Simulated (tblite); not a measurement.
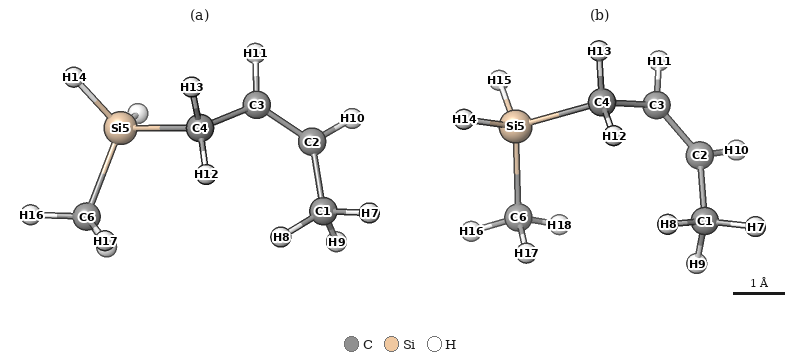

The structure of C$_{5}$H$_{12}$Si before (left) and after (right) a relaxation, at one scale.

A ball-and-stick model, seen face on.

All numbers below come from GFN2-xTB geometry optimisation, gas phase in tblite. 

Q: Summarise the run.

A: H14 moves most after the best rigid fit: 1.23 Å. Largest moves by element: H 1.23 Å, C 0.71 Å, Si 0.37 Å. Near-neighbour distances that change, for instance: C1–H9 1.133 → 1.091 Å, C4–Si5 1.878 → 1.915 Å, C1–C2 1.464 → 1.495 Å, Si5–C6 1.867 → 1.897 Å. Bond angles that change, for instance: C3–C4–H12 118.1° → 111.0°, C2–C1–H8 117.3° → 112.1°, C4–C3–H11 119.0° → 114.3°. Groups turn about C4–Si5 by about 55°, Si5–C6 by about 40°. Over 178 geometry steps the energy falls by 41.7 kJ/mol. Cost: 1.2 s on 1 thread of Arm Neoverse V1 (shared host).
